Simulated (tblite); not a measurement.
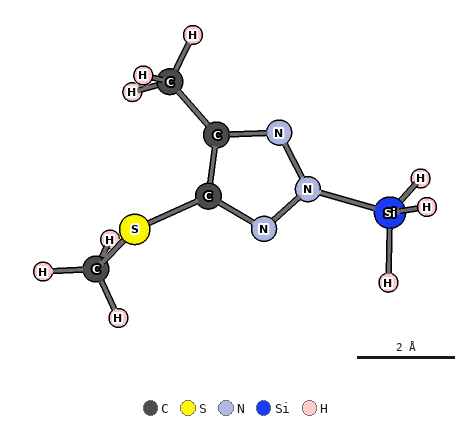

Fig. 1: The structure as given in the input (ball-and-stick view, seen at a tilt). Bond lengths as drawn: C–C 1.38 to 1.47 Å, C–H 1.10 to 1.13 Å, C–N 1.33 to 1.35 Å, C–S 1.79 to 1.82 Å, H–Si 1.46 to 1.49 Å, N–N 1.33 to 1.34 Å and N–Si 1.78 Å.

Geometry relaxation of C4H9N3SSi (part 1 of 3)

- system: C4H9N3SSi, SMILES CSc1nn([SiH3])nc1C
- method: GFN2-xTB geometry optimisation, gas phase (tblite 0.8.0)

### The input
```
{"job": {"kind": "relax", "xc": "GFN2-xTB", "basis": "xTB"}, "charge": 0, "multiplicity": 1}
C     -3.078300    -0.648900    -0.052700
S     -2.033600    -0.095200     1.334000
C     -0.372100    -0.018300     0.667200
N      0.466300    -1.053700     0.646800
N      1.598200    -0.632600     0.079500
Si     3.013100    -1.692500    -0.163600
N      1.450200     0.653500    -0.272900
C      0.224000     1.079900     0.090300
C     -0.292800     2.437400    -0.131800
H     -4.118200    -0.309600     0.085700
H     -2.596100    -0.227600    -0.973700
H     -2.999100    -1.765600    -0.167600
H      3.845200    -1.309500    -1.299400
H      2.475500    -3.050300    -0.448600
H      3.776700    -1.789900     1.072500
H      0.488200     3.160300    -0.422300
H     -1.099700     2.470000    -0.888000
H     -0.756300     2.798700     0.833000
```

The first line tells a small driver script what to run in tblite; the rest is the geometry in Å.

Hardware: 1 CPU thread, shared host.

Command:
```bash
OMP_NUM_THREADS=1 python <driver script> task.json out
```

### Log
```
step      E/eV     max force
  0    -731.66555    2.293
  1    -731.88171    0.888
  2    -731.92519    0.594
  3    -731.95478    0.431
  4    -731.98789    0.412
  5    -732.01091    0.372
  6    -732.02833    0.288
  7    -732.04483    0.339
  8    -732.06060    0.294
  9    -732.07212    0.244
 10    -732.07911    0.186
 11    -732.08318    0.140
 12    -732.08555    0.117
 13    -732.08704    0.103
 14    -732.08837    0.087
 15    -732.08986    0.106
 16    -732.09138    0.086
 17    -732.09267    0.103
 18    -732.09374    0.106
 19    -732.09485    0.088
 20    -732.09624    0.088
 21    -732.09790    0.103
 22    -732.09961    0.145
 23    -732.10119    0.128
 24    -732.10269    0.096
 25    -732.10424    0.086
 26    -732.10569    0.101
 27    -732.10671    0.102
 28    -732.10726    0.063
 29    -732.10760    0.047
 30    -732.10797    0.045
 31    -732.10837    0.056
 32    -732.10869    0.045
 33    -732.10892    0.033
 34    -732.10914    0.039
 35    -732.10945    0.053
 36    -732.10989    0.072
 37    -732.11034    0.064
 38    -732.11067    0.041
 39    -732.11087    0.031
 40    -732.11104    0.033
 41    -732.11132    0.050
 42    -732.11178    0.069
 43    -732.11256    0.085
 44    -732.11368    0.094
 45    -732.11505    0.098
 46    -732.11648    0.083
 47    -732.11776    0.078
 48    -732.11892    0.088
 49    -732.11956    0.143
 50    -732.12068    0.108
 51    -732.12148    0.060
 52    -732.12216    0.054
 53    -732.12247    0.052
 54    -732.12311    0.065
 55    -732.12363    0.051
 56    -732.12401    0.054
 57    -732.12449    0.058
 58    -732.12496    0.046
 59    -732.12595    0.061
 60    -732.12631    0.053
 61    -732.12692    0.055
 62    -732.12748    0.056
 63    -732.12807    0.071
 64    -732.12890    0.077
 65    -732.12976    0.064
 66    -732.13080    0.058
 67    -732.13113    0.059
 68    -732.13174    0.049
 69    -732.13210    0.061
 70    -732.13256    0.064
 71    -732.13349    0.053
 72    -732.13419    0.075
 73    -732.13546    0.099
 74    -732.13704    0.100
 75    -732.13948    0.120
 76    -732.14240    0.157
 77    -732.14171    0.259
 78    -732.14725    0.146
 79    -732.14963    0.130
 80    -732.15373    0.259
 81    -732.15757    0.157
 82    -732.16060    0.149
 83    -732.16804    0.362
 84    -732.17523    0.111
 85    -732.17883    0.136
 86    -732.18130    0.251
 87    -732.18538    0.155
 88    -732.18926    0.118
 89    -732.19598    0.148
 90    -732.19998    0.162
 91    -732.20527    0.207
 92    -732.21239    0.303
 93    -732.22252    0.386
 94    -732.22983    0.210
 95    -732.23843    0.318
 96    -732.24603    0.245
 97    -732.25190    0.178
 98    -732.25508    0.170
 99    -732.25757    0.121
100    -732.25964    0.277
101    -732.26376    0.142
102    -732.26951    0.152
103    -732.27557    0.168
104    -732.27954    0.148
105    -732.28326    0.149
106    -732.28668    0.126
107    -732.28783    0.126
108    -732.28920    0.100
109    -732.28990    0.071
110    -732.29043    0.067
111    -732.29083    0.043
112    -732.29160    0.055
113    -732.29224    0.058
114    -732.29292    0.044
115    -732.29326    0.054
116    -732.29343    0.031
117    -732.29352    0.021
118    -732.29362    0.019
119    -732.29373    0.020
120    -732.29389    0.022
121    -732.29408    0.029
122    -732.29435    0.044
123    -732.29476    0.065
124    -732.29535    0.068
125    -732.29597    0.051
126    -732.29658    0.051
127    -732.29670    0.135
128    -732.29734    0.047
129    -732.29767    0.037
130    -732.29824    0.041
131    -732.29860    0.054
132    -732.29919    0.074
133    -732.29983    0.053
134    -732.30032    0.055
135    -732.30053    0.044
136    -732.30078    0.030
137    -732.30098    0.045
138    -732.30113    0.037
139    -732.30124    0.029
140    -732.30140    0.030
141    -732.30157    0.048
142    -732.30183    0.060
143    -732.30220    0.062
144    -732.30271    0.052
145    -732.30320    0.066
146    -732.30348    0.082
147    -732.30411    0.050
148    -732.30460    0.049
149    -732.30516    0.044
150    -732.30566    0.055
151    -732.30610    0.041
152    -732.30633    0.048
153    -732.30654    0.049
154    -732.30666    0.039
155    -732.30678    0.037
156    -732.30685    0.031
157    -732.30690    0.021
158    -732.30693    0.020
159    -732.30696    0.022
160    -732.30699    0.020
161    -732.30703    0.020
162    -732.30708    0.015
163    -732.30713    0.015
164    -732.30716    0.012
165    -732.30719    0.016
166    -732.30723    0.015
167    -732.30727    0.013
168    -732.30731    0.012
169    -732.30733    0.009
```

### Trajectory as extended XYZ (Å, eV, eV/Å), 27 of the 170 frames kept, from step=0 to step=169
```
18
Properties=species:S:1:pos:R:3:forces:R:3 step=0 energy=-731.66555
C    -3.0783   -0.6489   -0.0527    0.8740  -0.6760  -1.2860
S    -2.0336   -0.0952    1.3340    0.2150   0.0380   0.4000
C    -0.3721   -0.0183    0.6672   -0.9080  -1.6410   0.3670
N     0.4663   -1.0537    0.6468   -0.0280  -0.4940   0.2290
N     1.5982   -0.6326    0.0795   -1.7850   1.2250   0.1490
Si    3.0131   -1.6925   -0.1636   -0.3060  -0.6860  -0.0930
N     1.4502    0.6535   -0.2729    0.4800   0.6730  -0.2680
C     0.2240    1.0799    0.0903    2.0820  -0.2090  -0.9380
C    -0.2928    2.4374   -0.1318   -0.6250   1.0960   0.6570
H    -4.1182   -0.3096    0.0857    0.7750  -0.1780  -0.0090
H    -2.5961   -0.2276   -0.9737   -0.7730  -0.1360   0.6710
H    -2.9991   -1.7656   -0.1676   -0.3110   0.9980   0.3490
H     3.8452   -1.3095   -1.2994   -0.1990   0.3450   0.0520
H     2.4755   -3.0503   -0.4486   -0.0740   0.4860   0.0880
H     3.7767   -1.7899    1.0725   -0.0240   0.2430   0.1370
H     0.4882    3.1603   -0.4223   -0.2570  -0.5570   0.0960
H    -1.0997    2.4700   -0.8880    0.4420  -0.1910   0.2870
H    -0.7563    2.7987    0.8330    0.4220  -0.3370  -0.8870
18
Properties=species:S:1:pos:R:3:forces:R:3 step=6 energy=-732.02833
C    -2.9969   -0.6597   -0.0757   -0.1860  -0.0370  -0.1450
S    -2.0082   -0.1048    1.3484    0.1610   0.0240  -0.0540
C    -0.3922   -0.0595    0.6349    0.0610  -0.0480   0.1330
N     0.4551   -1.0715    0.6353   -0.0550  -0.1530  -0.1140
N     1.5603   -0.6162    0.0679   -0.0430  -0.0410   0.0240
Si    2.9530   -1.6928   -0.1502    0.1510  -0.1400  -0.0110
N     1.4764    0.6666   -0.2792   -0.0330  -0.0290  -0.0420
C     0.2636    1.0597    0.0625    0.0510   0.0230   0.0360
C    -0.2828    2.4226   -0.1125   -0.0710   0.1830  -0.0280
H    -4.0116   -0.3260    0.0926   -0.1680   0.1520   0.1780
H    -2.6439   -0.2018   -0.9951    0.1750  -0.1120   0.0480
H    -3.0155   -1.7443   -0.1329    0.2670  -0.0060  -0.0770
H     3.7766   -1.2390   -1.2659   -0.1620   0.2270   0.0010
H     2.4195   -3.0176   -0.4431   -0.1890   0.0430   0.0290
H     3.7464   -1.7345    1.0764   -0.0970   0.1300   0.0780
H     0.4905    3.1183   -0.4165    0.1580  -0.0270  -0.0120
H    -1.0621    2.4313   -0.8709   -0.0640  -0.0900  -0.1050
H    -0.7371    2.7757    0.8124    0.0460  -0.0980   0.0620
18
Properties=species:S:1:pos:R:3:forces:R:3 step=13 energy=-732.08704
C    -2.9899   -0.6569   -0.0802    0.0350  -0.0070   0.0160
S    -1.9926   -0.1045    1.3424    0.0690   0.0540   0.0540
C    -0.3834   -0.0719    0.6324   -0.0010   0.0000   0.0290
N     0.4454   -1.0975    0.6026   -0.0320  -0.0220  -0.0170
N     1.5506   -0.6393    0.0438   -0.0310  -0.0320   0.0150
Si    2.9460   -1.7025   -0.1458    0.0390   0.0180  -0.0140
N     1.4842    0.6474   -0.2837   -0.0450  -0.0550  -0.0150
C     0.2785    1.0481    0.0689   -0.0320  -0.0030  -0.0020
C    -0.2692    2.4101   -0.1159    0.0120   0.0250   0.0060
H    -3.9963   -0.3102    0.1282   -0.0470  -0.0610  -0.0630
H    -2.6182   -0.2136   -0.9973    0.0270   0.0680   0.0140
H    -2.9583   -1.7394   -0.1445   -0.0120  -0.0440  -0.0050
H     3.7000   -1.1344   -1.2574   -0.0250   0.0200   0.0040
H     2.3386   -2.9989   -0.4303    0.0370   0.0250   0.0290
H     3.7042   -1.6738    1.1064   -0.0490  -0.0100  -0.0340
H     0.5186    3.0924   -0.4169    0.0320   0.0130  -0.0150
H    -1.0474    2.4014   -0.8794    0.0230   0.0000  -0.0110
H    -0.7196    2.7498    0.8151    0.0020   0.0120   0.0080
18
Properties=species:S:1:pos:R:3:forces:R:3 step=20 energy=-732.09624
C    -2.9792   -0.6589   -0.0728    0.0450   0.0190   0.0230
S    -1.9996   -0.0891    1.3583   -0.0150  -0.0020   0.0390
C    -0.3904   -0.0728    0.6464   -0.0640   0.0510  -0.0120
N     0.4216   -1.1116    0.6018    0.0060   0.0840   0.0060
N     1.5248   -0.6637    0.0311   -0.0220   0.0100  -0.0310
Si    2.9431   -1.6913   -0.1557    0.0300  -0.0010   0.0200
N     1.4692    0.6227   -0.2988   -0.0420  -0.0160   0.0280
C     0.2753    1.0415    0.0717   -0.0420  -0.0280   0.0100
C    -0.2564    2.4122   -0.1165    0.0220  -0.0580   0.0050
H    -4.0015   -0.3456    0.1040   -0.0370   0.0260   0.0390
H    -2.5949   -0.1871   -0.9692    0.0070  -0.0010  -0.0740
H    -2.9313   -1.7398   -0.1473    0.0760  -0.0410  -0.0180
H     3.6782   -1.0939   -1.2659   -0.0290  -0.0170   0.0410
H     2.3508   -2.9956   -0.4151    0.0320  -0.0630  -0.0380
H     3.6796   -1.6656    1.1088    0.0020   0.0230  -0.0390
H     0.5401    3.0869   -0.4187   -0.0150  -0.0350   0.0200
H    -1.0290    2.4025   -0.8869    0.0270   0.0340   0.0220
H    -0.7091    2.7555    0.8132    0.0170   0.0140  -0.0420
18
Properties=species:S:1:pos:R:3:forces:R:3 step=26 energy=-732.10569
C    -2.9564   -0.6582   -0.0695    0.0180   0.0060   0.0240
S    -2.0209   -0.0748    1.3888   -0.0380   0.0040  -0.0930
C    -0.4181   -0.0639    0.6678    0.0450  -0.0290   0.0240
N     0.3793   -1.1141    0.6121    0.0180  -0.0460   0.0260
N     1.4772   -0.6901    0.0147    0.0060  -0.0220   0.0260
Si    2.9216   -1.6894   -0.1602   -0.0510   0.0170   0.0130
N     1.4330    0.5961   -0.3170    0.0180  -0.0330  -0.0110
C     0.2532    1.0329    0.0740    0.0290  -0.0010   0.0090
C    -0.2409    2.4120   -0.1182   -0.0140   0.0290  -0.0060
H    -3.9949   -0.3851    0.0950    0.0500  -0.0490   0.0010
H    -2.5736   -0.1624   -0.9579   -0.0350  -0.0170   0.0390
H    -2.8495   -1.7370   -0.1548   -0.0090   0.0520  -0.0100
H     3.6394   -1.0548   -1.2565   -0.0030  -0.0060  -0.0270
H     2.3971   -3.0227   -0.4230   -0.0050  -0.0180  -0.0340
H     3.6608   -1.6379    1.0985    0.0080   0.0200   0.0310
H     0.5775    3.0608   -0.4117    0.0260   0.0180  -0.0140
H    -1.0021    2.4218   -0.8968   -0.0340   0.0490  -0.0310
H    -0.6913    2.7730    0.8029   -0.0300   0.0250   0.0320
18
Properties=species:S:1:pos:R:3:forces:R:3 step=32 energy=-732.10869
C    -2.9462   -0.6597   -0.0695   -0.0240  -0.0110  -0.0190
S    -2.0299   -0.0613    1.3865    0.0080   0.0200   0.0400
C    -0.4208   -0.0629    0.6809   -0.0010   0.0040   0.0050
N     0.3691   -1.1190    0.6265   -0.0110   0.0010   0.0070
N     1.4628   -0.7042    0.0162    0.0100   0.0160   0.0270
Si    2.9137   -1.6914   -0.1595   -0.0040  -0.0100  -0.0080
N     1.4229    0.5800   -0.3231    0.0110   0.0220  -0.0060
C     0.2494    1.0291    0.0761   -0.0010   0.0050  -0.0280
C    -0.2369    2.4145   -0.1192    0.0080   0.0090  -0.0010
H    -3.9893   -0.4128    0.0962   -0.0160  -0.0160   0.0030
H    -2.5756   -0.1509   -0.9541   -0.0240  -0.0030  -0.0140
H    -2.8207   -1.7344   -0.1610    0.0230  -0.0050  -0.0140
H     3.6210   -1.0475   -1.2585   -0.0050  -0.0090  -0.0110
H     2.4130   -3.0332   -0.4370   -0.0010   0.0210   0.0000
H     3.6526   -1.6220    1.1003   -0.0090  -0.0040   0.0030
H     0.5908    3.0545   -0.4101    0.0080   0.0050   0.0070
H    -0.9957    2.4439   -0.9021    0.0160  -0.0260   0.0070
H    -0.6891    2.7837    0.7997    0.0130  -0.0200   0.0010
18
Properties=species:S:1:pos:R:3:forces:R:3 step=39 energy=-732.11087
C    -2.9461   -0.6647   -0.0718   -0.0080  -0.0070  -0.0130
S    -2.0391   -0.0432    1.3823    0.0190   0.0080   0.0020
C    -0.4237   -0.0534    0.6878   -0.0020  -0.0010  -0.0110
N     0.3654   -1.1111    0.6479   -0.0100  -0.0050  -0.0120
N     1.4599   -0.7051    0.0335   -0.0060  -0.0050  -0.0150
Si    2.9084   -1.6908   -0.1600    0.0070  -0.0160  -0.0050
N     1.4222    0.5739   -0.3246    0.0040   0.0140   0.0190
C     0.2502    1.0291    0.0696    0.0050   0.0130   0.0230
C    -0.2265    2.4170   -0.1217   -0.0070   0.0050   0.0010
H    -3.9958   -0.4535    0.1025   -0.0040  -0.0220   0.0130
H    -2.6017   -0.1409   -0.9583   -0.0110   0.0100  -0.0050
H    -2.7841   -1.7339   -0.1717    0.0150  -0.0030   0.0040
H     3.6029   -1.0521   -1.2708   -0.0010   0.0050   0.0170
H     2.4168   -3.0326   -0.4508   -0.0110   0.0040   0.0200
H     3.6395   -1.6145    1.1040    0.0150  -0.0210  -0.0170
H     0.6052    3.0561   -0.4039   -0.0110  -0.0060  -0.0070
H    -0.9833    2.4483   -0.9057    0.0080   0.0170  -0.0050
H    -0.6789    2.7778    0.8002   -0.0040   0.0090  -0.0090
```

The GFN2-xTB geometry optimisation behind this (18 atoms in its input) took 1.2 s (wall time) on one thread of Intel Xeon 6975P-C, with a peak memory of 0.18 GiB. The machine was shared with other jobs.
